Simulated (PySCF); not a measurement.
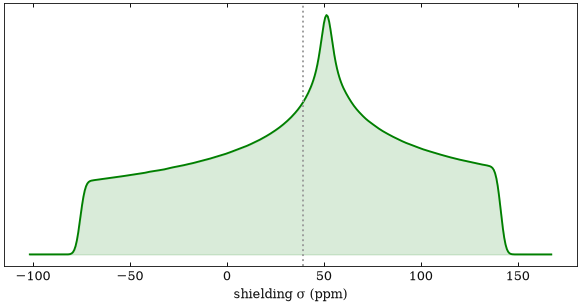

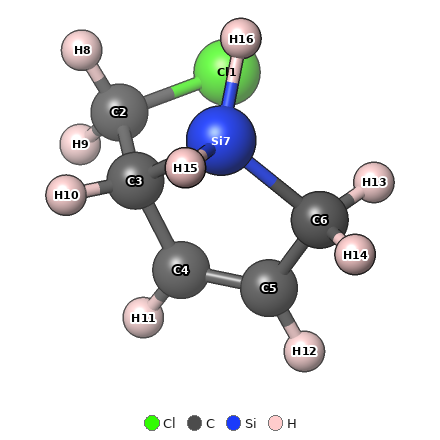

Static powder pattern (¹³C) from GIAO shielding tensors of C₅H₉ClSi, SMILES ClC[C@H]1C=CC[SiH2]1, PBE0/pcSseg-1 (IEF-PCM chloroform), PySCF, at a PBE0-D3(BJ)/def2-SVP geometry (no frequency check); absolute shielding, one fixed geometry of the isolated molecule without any motion, no dipolar terms. The dotted line is the isotropic value; skew is 3(σiso − σ22)/span.

The pattern belongs to C5. Give the principal values, span and skew.

Answer. C5: σ11, σ22, σ33 = −76, 51, 141 ppm, isotropic 39, span 217 ppm, skew −0.17.

Caveats: one conformer of a flexible molecule.

The PBE0/pcSseg-1 NMR shielding run behind this (16 atoms in its input) took 35 s (wall time) on one thread of Intel Xeon Platinum 8259CL, with a peak memory of 0.92 GiB. The host was shared with other jobs, which can slow a run.
